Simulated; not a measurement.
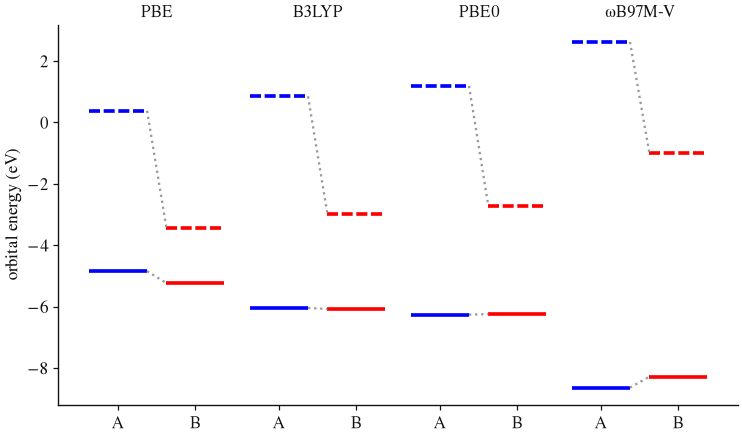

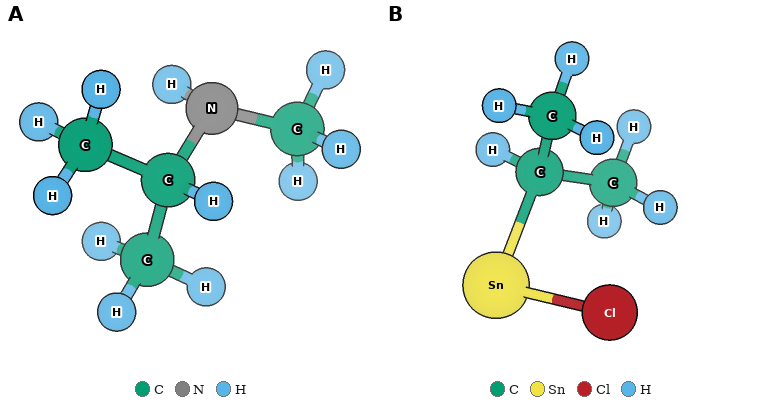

One change: A, C₄H₁₁N (SMILES CNC(C)C), becomes B, C₃H₇ClSn (SMILES C[CH](C)[Sn][Cl]). CH₄N (bound through N) on C is replaced by SnCl (bound through Sn). HOMO (solid) and LUMO (dashed) computed in def2-TZVPP at PBE0-D4/def2-TZVP geometries, both minima by their frequencies, gas phase. Empty levels above zero depend strongly on the basis.

What does the change do to HOMO and LUMO?

Answer. PBE: the HOMO falls by 0.39 eV, the LUMO falls by 3.80 eV, and the separation goes from 5.22 to 1.81 eV. B3LYP: the HOMO falls by 0.03 eV, the LUMO falls by 3.82 eV, and the separation goes from 6.89 to 3.11 eV. PBE0: the HOMO rises by 0.02 eV, the LUMO falls by 3.91 eV, and the separation goes from 7.45 to 3.53 eV. ωB97M-V: the HOMO rises by 0.36 eV, the LUMO falls by 3.61 eV, and the separation goes from 11.26 to 7.30 eV.

Do the functionals agree on the effect?

Answer. Not on every direction; the HOMO shift lies between −0.39 and 0.36 eV and the LUMO shift between −3.91 and −3.61 eV, while the separations themselves differ by up to 6.0 eV between functionals.

Note: core potentials past krypton; spin-orbit coupling is left out, and with Sn it can shift these values; one conformer of each flexible molecule.
